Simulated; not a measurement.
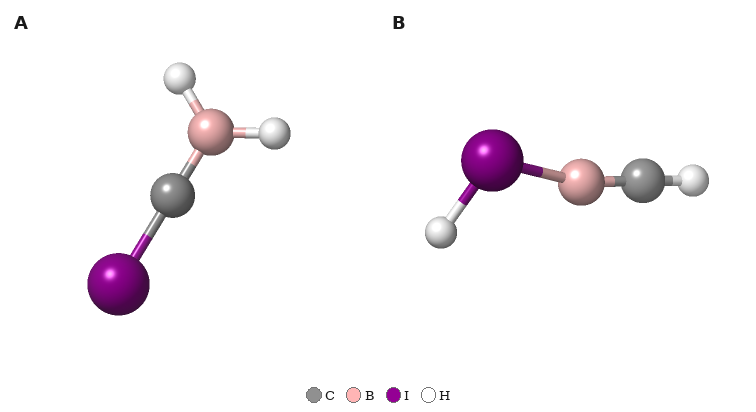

2 stationary structures of one formula. Geometries: PBE0-D4/def2-TZVP. Electronic energies: B3LYP-D4/def2-TZVPP, without zero-point energy. No frequency run is at hand to confirm each as a minimum.

Which structure is the most stable?

Answer. A is lowest; B lies 154.4 kJ/mol above it.

Give E(B) − E(A) in kJ/mol at these levels too: RHF-CCSD(T) (frozen core)/def2-TZVPP; PBE0-D4/def2-TZVPP; PBE0-D4/def2-TZVP; r2SCAN-D4/def2-TZVPP; B3LYP-D4/def2-TZVPP; PBE-D4/def2-TZVPP; ωB97M-V/def2-TZVPP.

| level | E(B) − E(A) (kJ/mol) |
| --- | --- |
| RHF-CCSD(T) (frozen core)/def2-TZVPP | +131.8 |
| PBE0-D4/def2-TZVPP | +147.0 |
| PBE0-D4/def2-TZVP | +148.4 |
| r2SCAN-D4/def2-TZVPP | +148.9 |
| B3LYP-D4/def2-TZVPP | +154.4 |
| PBE-D4/def2-TZVPP | +139.5 |
| ωB97M-V/def2-TZVPP | +156.0 |

Timing: 14 timed runs behind this (inputs of 5 atoms) needed 1.5 to 33 s of wall time each (median 3.5 s), on 2 threads of Arm Neoverse V1. The hosts were shared, so the times are rough. The program was a development build.
